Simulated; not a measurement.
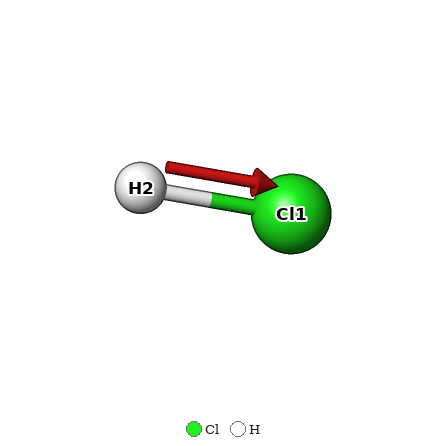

The arrows show one normal mode. Harmonic vibrations computed with RKS PBE0-D4/def2-TZVP at a stationary point of the same level.

Q: Describe the motion.

A: Mostly Cl–H stretching.

Q: At what wavenumber does it lie?

A: 2998 cm⁻¹; it is mode 1 of 1 counted from the lowest.

The PBE0-D4/def2-TZVP vibrational analysis behind this (2 atoms in its input) took 1.8 s of wall time on 2 threads of Arm Neoverse V1. The host was shared with other jobs. The program was a development build.
